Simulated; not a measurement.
**Single-point calculation of LaZn**

LaZn (slab, 8 atoms in the cell), computed with DFT, PBEsol, plane waves, PAW, no spin polarisation.

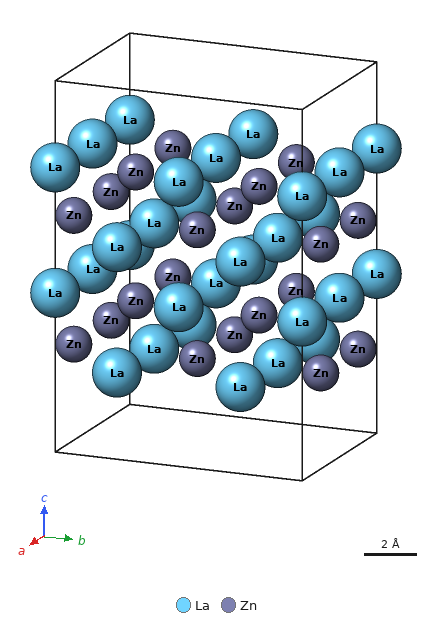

The structure as given in the input (spheres-only view of the 2 × 2 repeat of the cell, with the vacuum cut short, seen slightly off an axis).

**Input**
```yaml
crystal:
  lattice:
    - [3.6891764175, 0.0, 0.0]
    - [0.0, 5.2172833236, 0.0]
    - [0.0, 0.0, 22.8259249854]
  atoms:
    - { symbol: La, position: [0.0, 0.5, 0.3248433797] }
    - { symbol: Zn, position: [0.5, 0.0, 0.3413208854] }
    - { symbol: La, position: [0.0, 0.0, 0.4532756841] }
    - { symbol: Zn, position: [0.5, 0.5, 0.4308666978] }
    - { symbol: La, position: [0.0, 0.5, 0.5467243135] }
    - { symbol: Zn, position: [0.5, 0.0, 0.5691333028] }
    - { symbol: La, position: [0.0, 0.0, 0.6751566231] }
    - { symbol: Zn, position: [0.5, 0.5, 0.6586791135] }
basis:
  ecutwfc: 420
kpoints:
  mp_grid: { grid: [9, 7, 1] }
hamiltonian:
  xc: pbesol
scf:
  occupations: { method: gaussian, width: 0.1 }
  mixing: { preconditioner: kerker_dos }
output:
  forces: true
  eigenvalues: true
efield:
  axis: 3
  dipole_correction: true
  ramp_width: 0.04
```

Machine: 2 threads of Arm Neoverse V2, 24 GiB of memory available, shared host.

Run as:
```bash
dft run input.yaml --threads 2 --pin off --max-ram 5632MiB --backend cpu --events-out ev --progress --plain --runs-dir out
```

**What the program printed**
```
Engine: dft, aarch64-unknown-linux-gnu
Pseudopotentials: kind: paw
Pseudopotential: La, paw, valence charge 11, recommended cutoff 420 eV (normal), La.paw
Pseudopotential: Zn, paw, valence charge 12, recommended cutoff 420 eV (normal), Zn.paw
Functional definition: PBEsol
  exchange = pbesol_x
  correlation = pbesol_c
Crystal: 8 atoms, lattice volume = 439.342 Å³
Basis set: ecut = 420 eV, 8593 PW (Γ), exchange–correlation on 50×72×320 points (8 copies of the dense FFT grid, shifted against one another)
Bands: 56, of which v1, the nominal top of the filled ones, is band 46 counted from 1 (45 counted from 0)
Symmetry: 4 space group operations
k-points: 20 of 63
Non-local potential: La, projectors of the file, l = 0: 3, l = 1: 2, l = 2: 2, l = 3: 3
Non-local potential: Zn, projectors of the file, l = 0: 2, l = 1: 2, l = 2: 3, l = 3: 1
PAW form: soft (Blöchl's): semilocal exchange-correlation on the pseudo side does not see the compensation charge
PAW frozen core: La, regenerated for the run's functional, and the local potential with it (the file was generated under x = pbe(κ = 0.804, μ = 0.2195149727645171), c = pbe(β = 0.06672455060314922))
PAW frozen core: Zn, regenerated for the run's functional, and the local potential with it (the file was generated under x = pbe(κ = 0.804, μ = 0.2195149727645171), c = pbe(β = 0.06672455060314922))
PAW one-centre angular grid: La, 590 points (default); XC on 64 Gauss nodes
PAW one-centre angular grid: Zn, 590 points (default); XC on 64 Gauss nodes
Initial density: superposition of atomic densities (neutral atoms: chi_scale 0, normalization atom), corrected by the library's trained network
Initial wavefunctions: pseudopotential atomic-orbital guess
Functional: x = pbesol(κ = 0.804, μ = 0.12345679012345678), c = pbesol(β = 0.046)
SCF iter   1: F=—  HF=-37768.866003 eV  |F-HF|=—  |Δ(HF+E_count)|=         —  Δρ=3.13e-3  dr2=3.58e-1  ethr=1.77e-3  p=0.000 e·Å  D=2.52e-9 V/Å  ΔV_dip=-0.00 eV  dr2_dipole=5.59e-8  V_vac-E_F(+/−)=3.05/3.05 eV  ⟨swp⟩=10.8  Hψ=6827  notcnv=0
efield: sawtooth ramp at fractional position 0.9800 (placed from the atoms, in the widest stretch of the axis that holds none; the zero of the levels goes with the place), width 0.0400; the density the first Hamiltonian is built on has a dipole p = 0.000 e·Å; the dipole correction subtracts the counter field D = 2.52e-9 V/Å, which shifts the + side's vacuum level by -0.00 eV against the − side's; the planar-averaged density in the ramp window peaks in size at 2.9e-5 e/Å³
SCF iter   2: F=—  HF=-37768.846363 eV  |F-HF|=—  |Δ(HF+E_count)|=   1.96e-2  Δρ=1.05e-3  dr2=1.69e-2  ethr=3.89e-4  p=0.000 e·Å  D=1.38e-7 V/Å  ΔV_dip=-0.00 eV  dr2_dipole=7.40e-9  V_vac-E_F(+/−)=3.04/3.04 eV  ⟨swp⟩=3.5  Hψ=1543  notcnv=0  defer=59  κ⁻¹=1.0e0(r=1)
SCF iter   3: F=—  HF=-37768.846371 eV  |F-HF|=—  |Δ(HF+E_count)|=   8.74e-6  Δρ=5.64e-4  dr2=6.20e-3  ethr=1.84e-5  p=0.000 e·Å  D=6.92e-8 V/Å  ΔV_dip=-0.00 eV  dr2_dipole=1.31e-8  V_vac-E_F(+/−)=3.04/3.04 eV  ⟨swp⟩=2.9  Hψ=1979  notcnv=0  defer=59  κ⁻¹=1.5e-2(r=2)
SCF iter   4: F=—  HF=-37768.846642 eV  |F-HF|=—  |Δ(HF+E_count)|=   2.71e-4  Δρ=2.28e-4  dr2=3.87e-3  ethr=6.74e-6  p=0.000 e·Å  D=6.22e-8 V/Å  ΔV_dip=-0.00 eV  dr2_dipole=1.32e-9  V_vac-E_F(+/−)=3.03/3.03 eV  ⟨swp⟩=2.1  Hψ=1306  notcnv=0  defer=59  κ⁻¹=2.4e-3(r=3)
SCF iter   5: F=—  HF=-37768.846623 eV  |F-HF|=—  |Δ(HF+E_count)|=   1.96e-5  Δρ=1.51e-4  dr2=2.19e-3  ethr=4.21e-6  p=0.000 e·Å  D=5.05e-8 V/Å  ΔV_dip=-0.00 eV  dr2_dipole=2.29e-10  V_vac-E_F(+/−)=3.03/3.03 eV  ⟨swp⟩=1.0  Hψ=1061  notcnv=0  defer=59  κ⁻¹=3.9e-4(r=4)
SCF iter   6: F=—  HF=-37768.846406 eV  |F-HF|=—  |Δ(HF+E_count)|=   2.17e-4  Δρ=1.97e-4  dr2=1.11e-3  ethr=2.38e-6  p=-0.000 e·Å  D=-5.71e-9 V/Å  ΔV_dip=0.00 eV  dr2_dipole=1.12e-10  V_vac-E_F(+/−)=3.02/3.02 eV  ⟨swp⟩=1.9  Hψ=1140  notcnv=0  defer=59  κ⁻¹=6.0e-5(r=5)
SCF iter   7: F=—  HF=-37768.846241 eV  |F-HF|=—  |Δ(HF+E_count)|=   1.65e-4  Δρ=2.34e-4  dr2=1.88e-3  ethr=1.21e-6  p=-0.000 e·Å  D=-5.91e-8 V/Å  ΔV_dip=0.00 eV  dr2_dipole=9.96e-10  V_vac-E_F(+/−)=3.00/3.00 eV  ⟨swp⟩=2.0  Hψ=1672  notcnv=0  defer=59  κ⁻¹=4.3e-5(r=6)
SCF iter   8: F=—  HF=-37768.846026 eV  |F-HF|=—  |Δ(HF+E_count)|=   2.15e-4  Δρ=8.40e-5  dr2=4.82e-4  ethr=1.21e-6  p=-0.000 e·Å  D=-8.77e-8 V/Å  ΔV_dip=0.00 eV  dr2_dipole=1.38e-9  V_vac-E_F(+/−)=2.99/2.99 eV  ⟨swp⟩=2.2  Hψ=1443  notcnv=0  defer=59  κ⁻¹=1.7e-5(r=7)
SCF iter   9: F=—  HF=-37768.845694 eV  |F-HF|=—  |Δ(HF+E_count)|=   3.32e-4  Δρ=7.41e-5  dr2=3.25e-4  ethr=5.24e-7  p=-0.000 e·Å  D=-1.31e-7 V/Å  ΔV_dip=0.00 eV  dr2_dipole=7.30e-9  V_vac-E_F(+/−)=2.98/2.98 eV  ⟨swp⟩=2.1  Hψ=1172  notcnv=0  defer=59  κ⁻¹=1.0e-5(r=8)
SCF iter  10: F=—  HF=-37768.845437 eV  |F-HF|=—  |Δ(HF+E_count)|=   2.57e-4  Δρ=8.30e-5  dr2=2.48e-4  ethr=3.53e-7  p=-0.000 e·Å  D=-1.60e-7 V/Å  ΔV_dip=0.00 eV  dr2_dipole=2.35e-9  V_vac-E_F(+/−)=2.96/2.96 eV  ⟨swp⟩=2.0  Hψ=1169  notcnv=0  defer=59  κ⁻¹=1.3e-3(r=8)
SCF iter  11: F=—  HF=-37768.845563 eV  |F-HF|=—  |Δ(HF+E_count)|=   1.26e-4  Δρ=8.96e-5  dr2=1.90e-4  ethr=2.70e-7  p=-0.000 e·Å  D=-1.65e-7 V/Å  ΔV_dip=0.00 eV  dr2_dipole=1.33e-9  V_vac-E_F(+/−)=2.95/2.95 eV  ⟨swp⟩=2.0  Hψ=1442  notcnv=0  defer=59  κ⁻¹=2.9e-3(r=8)
SCF iter  12: F=—  HF=-37768.845622 eV  |F-HF|=—  |Δ(HF+E_count)|=   5.86e-5  Δρ=6.14e-5  dr2=1.10e-4  ethr=2.07e-7  p=-0.000 e·Å  D=-1.25e-7 V/Å  ΔV_dip=0.00 eV  dr2_dipole=3.96e-9  V_vac-E_F(+/−)=2.93/2.94 eV  ⟨swp⟩=3.0  Hψ=1588  notcnv=0  defer=59  κ⁻¹=5.2e-4(r=8)
SCF iter  13: F=—  HF=-37768.845551 eV  |F-HF|=—  |Δ(HF+E_count)|=   7.03e-5  Δρ=7.28e-5  dr2=6.14e-5  ethr=1.20e-7  p=-0.000 e·Å  D=-2.87e-8 V/Å  ΔV_dip=0.00 eV  dr2_dipole=6.79e-9  V_vac-E_F(+/−)=2.91/2.91 eV  ⟨swp⟩=2.7  Hψ=1256  notcnv=0  defer=59  κ⁻¹=5.1e-4(r=8)
SCF iter  14: F=—  HF=-37768.845716 eV  |F-HF|=—  |Δ(HF+E_count)|=   1.65e-4  Δρ=3.46e-5  dr2=1.32e-5  ethr=6.67e-8  p=0.000 e·Å  D=1.64e-7 V/Å  ΔV_dip=-0.00 eV  dr2_dipole=2.37e-8  V_vac-E_F(+/−)=2.89/2.89 eV  ⟨swp⟩=3.2  Hψ=1608  notcnv=0  defer=53  κ⁻¹=2.7e-4(r=8)
SCF iter  15: F=—  HF=-37768.846070 eV  |F-HF|=—  |Δ(HF+E_count)|=   3.54e-4  Δρ=3.20e-5  dr2=6.22e-6  ethr=1.44e-8  p=0.000 e·Å  D=2.58e-7 V/Å  ΔV_dip=-0.00 eV  dr2_dipole=4.74e-8  V_vac-E_F(+/−)=2.89/2.89 eV  ⟨swp⟩=3.5  Hψ=1822  notcnv=0  defer=53  κ⁻¹=1.2e-3(r=8)
SCF iter  16: F=—  HF=-37768.846138 eV  |F-HF|=—  |Δ(HF+E_count)|=   6.82e-5  Δρ=1.18e-5  dr2=2.23e-6  ethr=6.76e-9  p=0.000 e·Å  D=2.71e-7 V/Å  ΔV_dip=-0.00 eV  dr2_dipole=1.27e-8  V_vac-E_F(+/−)=2.89/2.89 eV  ⟨swp⟩=2.5  Hψ=1702  notcnv=0  defer=53  κ⁻¹=9.4e-3(r=8)
SCF iter  17: F=—  HF=-37768.846335 eV  |F-HF|=—  |Δ(HF+E_count)|=   1.97e-4  Δρ=7.37e-6  dr2=3.72e-7  ethr=2.43e-9  p=0.000 e·Å  D=3.03e-7 V/Å  ΔV_dip=-0.00 eV  dr2_dipole=3.28e-9  V_vac-E_F(+/−)=2.89/2.89 eV  ⟨swp⟩=4.0  Hψ=1961  notcnv=0  defer=53  κ⁻¹=2.4e-3(r=8)
SCF iter  18: F=-37768.846371 eV  HF=-37768.846365 eV  |F-HF|=6.59e-6  |Δ(HF+E_count)|=   3.01e-5  Δρ=4.95e-6  dr2=9.90e-8  ethr=1.09e-10  p=0.000 e·Å  D=2.81e-7 V/Å  ΔV_dip=-0.00 eV  dr2_dipole=1.10e-10  V_vac-E_F(+/−)=2.89/2.89 eV  ⟨swp⟩=19.6  Hψ=7203  notcnv=0
SCF 1 converged in 18 iterations: F = -37768.846371 eV  dr2 = 9.90e-8
  greatest PAW one-centre occupation: 0.984 electrons in one spin orbital (limit 2), on the Zn atom at site 5 (counted from 0), in its partial waves of l = 2
```

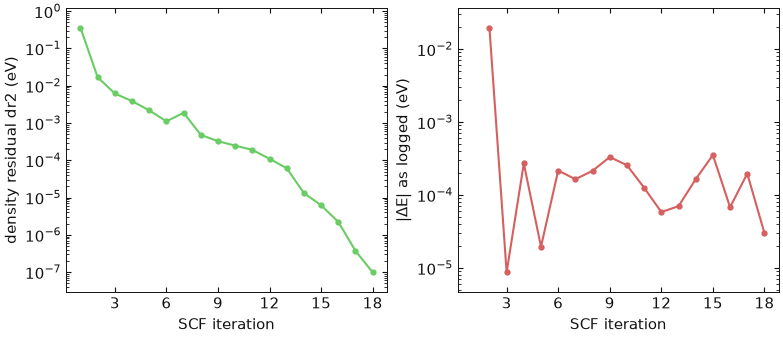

Convergence of the self-consistent field: density residual dr2 and size of the energy change against the SCF iteration. The residual falls almost steadily, with no more than small rises.

```
SCF converged after 18 iterations
Stability not checked: this state was not tested for a lower state beside it, because the mixer in use, unlike msr1, does not test its closes by its own steps (another_mixer; see scf.mixing.algorithm and scf.lower_state_search)
Free energy (F): -37768.846371 eV
Harris-Foulkes:  -37768.846365 eV  (|F-HF|=6.59e-6)
Internal energy: -37768.812173 eV  (E = F + TS)
E sigma→0 (E₀):  -37768.829272 eV
Entropy (-TS):   -0.034199 eV (-4.275 meV/atom)
Fermi energy:    3.646482 eV
Dipole field:    D = 0.000010 V/Å  (p = 0.000024 e·Å, saw-weighted, corrected)
Work function:   Φ+ = 2.8908 eV   Φ− = 2.8911 eV
Levels:          The Fermi level and band energies are counted from a zero that moves with the ramp; work functions are not
--- Per-component energies (eV) ---
  E_band       = -639.957998
  E_kinetic    = 1293.067293
  E_local      = -55923.911363  (includes V_loc(G=0)·N_el)
  E_nonlocal   = 2829.140868
  E_hartree    = 26886.711151
  E_xc         = -1096.121021
  E_vxc        = -798.342224  (∫ρ·V_xc dr)
  E_paw        = -28459.738631  (= ΣΔE_a)
  E_vpaw       = -1813.308620  (= ΣTr[D̂ρ^β])
  E_aug_tail   = -0.001445  (compensation charges beyond the density's cutoff)
  E_efield     = 0.000000  (sawtooth field / dipole correction)
  E_vefield    = 0.000000  (∫n·V_field dr)
  E_ewald      = 16698.173518
  E_core_change = 3.867458  (= ΣΔE_core)
  E_smearing   = -0.034199  (= −TS)
  E_closure    = 0.000000  (closes the sum)
  Σ components = -37768.846371   (vs F -37768.846371, Δ=0.00e0)
--- Forces (eV/Å), atoms counted from 1 ---
  atom   1  La     0.00000000     0.00000000     0.00067620
  atom   2  Zn     0.00000000     0.00000000     0.00822631
  atom   3  La     0.00000000     0.00000000    -0.00457038
  atom   4  Zn     0.00000000     0.00000000     0.00400999
  atom   5  La     0.00000000     0.00000000     0.00456632
  atom   6  Zn     0.00000000     0.00000000    -0.00401289
  atom   7  La     0.00000000     0.00000000    -0.00067493
  atom   8  Zn     0.00000000     0.00000000    -0.00822622
  max |Σ_I F_I| component: 5.60e-6 eV/Å
--- Band table (eV; the first three rows and the last of 20) ---
  k-point 0: bands = ["-29.4546", "-29.4542", "-29.0338", "-28.8230", "-13.3200", "-13.3008", "-13.2851", "-13.1366", "-13.0666", "-13.0002", "-12.6756", "-12.6751", "-12.4836", "-12.2992", "-12.2642", "-12.0929", "-3.3569", "-3.3427", "-3.3422", "-3.3193", "-3.3123", "-3.3059", "-3.2839", "-3.2810", "-3.2549", "-3.2502", "-3.2406", "-3.2296", "-3.1860", "-3.1734", "-3.1636", "-3.1605", "-3.1599", "-3.1474", "-3.1007", "-3.0654", "-2.1850", "-1.4732", "-0.3315", "-0.2761", "2.6964", "3.0241", "3.0698", "3.2503", "3.2563", "3.3975", "3.9073", "4.3452", "4.5297", "4.5589", "4.6238", "4.8772", "4.9576", "4.9811", "4.9859", "5.1224"]
  k-point 1: bands = ["-29.4542", "-29.4539", "-29.0235", "-28.8335", "-13.3802", "-13.3116", "-13.2116", "-13.1906", "-13.0941", "-12.9996", "-12.6755", "-12.6752", "-12.4423", "-12.2897", "-12.2557", "-12.1038", "-3.3501", "-3.3488", "-3.3354", "-3.3168", "-3.2956", "-3.2901", "-3.2736", "-3.2712", "-3.2533", "-3.2484", "-3.2311", "-3.2291", "-3.1829", "-3.1756", "-3.1631", "-3.1585", "-3.1569", "-3.1422", "-3.1047", "-3.0759", "-2.0259", "-1.3490", "-0.2582", "-0.1277", "2.2933", "2.6284", "3.1234", "3.2693", "3.4642", "3.4663", "4.0312", "4.2322", "4.4095", "4.6015", "4.6674", "4.8756", "4.8868", "4.9832", "5.0337", "5.0676"]
  k-point 2: bands = ["-29.4533", "-29.4531", "-28.9946", "-28.8631", "-13.4389", "-13.2979", "-13.2876", "-13.1835", "-13.1220", "-13.0232", "-12.6754", "-12.6753", "-12.3562", "-12.2626", "-12.2406", "-12.1339", "-3.3393", "-3.3338", "-3.3183", "-3.3112", "-3.2675", "-3.2670", "-3.2519", "-3.2508", "-3.2446", "-3.2383", "-3.2276", "-3.2160", "-3.1798", "-3.1794", "-3.1692", "-3.1593", "-3.1432", "-3.1326", "-3.1149", "-3.1029", "-1.5778", "-0.9869", "-0.1535", "0.2279", "1.6174", "2.2431", "2.8621", "3.2934", "3.4443", "3.6921", "3.9473", "4.1199", "4.5156", "4.6151", "4.6533", "4.8187", "4.9092", "4.9292", "4.9507", "5.0373"]
  k-point 19: bands = ["-29.3773", "-29.3773", "-28.8749", "-28.8290", "-13.5108", "-13.5103", "-13.2841", "-13.2354", "-13.1379", "-13.0967", "-13.0921", "-13.0261", "-12.9815", "-12.9442", "-12.1812", "-12.1402", "-3.3256", "-3.3206", "-3.3140", "-3.3114", "-3.2972", "-3.2969", "-3.2896", "-3.2865", "-3.2392", "-3.2326", "-3.2135", "-3.2129", "-3.1917", "-3.1902", "-3.1820", "-3.1774", "-3.1068", "-3.0958", "-3.0493", "-3.0436", "-0.4986", "-0.3420", "-0.0596", "0.0648", "2.7083", "2.7701", "2.7939", "3.0752", "3.4065", "3.5826", "3.8548", "4.1217", "4.5800", "4.8652", "4.8765", "4.9174", "4.9579", "4.9727", "5.0660", "5.1367"]
```

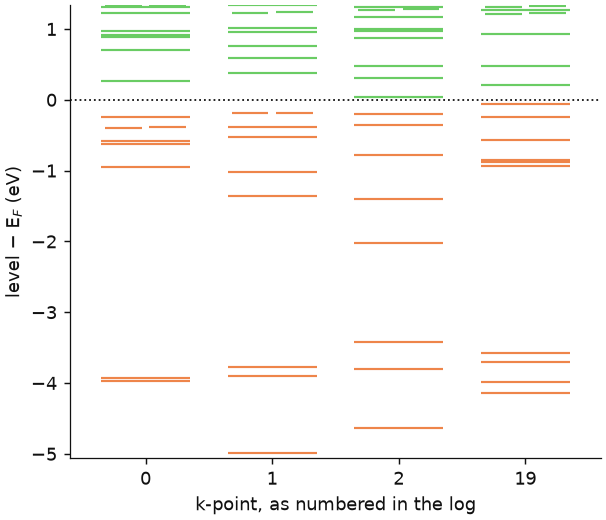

Kohn–Sham levels near the Fermi level (dotted) at the few k-points that the log prints; levels within 0.02 eV of each other stand side by side. The system is metallic on the full mesh.

**Summary**

```tsv
quantity	value
outcome	converged
electrons treated	92
free energy	−37768.8464 eV
Fermi energy	3.646 eV
gap on the k-point mesh	none (metallic)
largest force (length of the vector)	0.008 eV/Å
wall time	49 s (CPU time 97 s)
peak memory	0.8 GiB
```

**Notes**

Settings chosen away from the usual ones: scf.mixing.preconditioner set to kerker_dos.
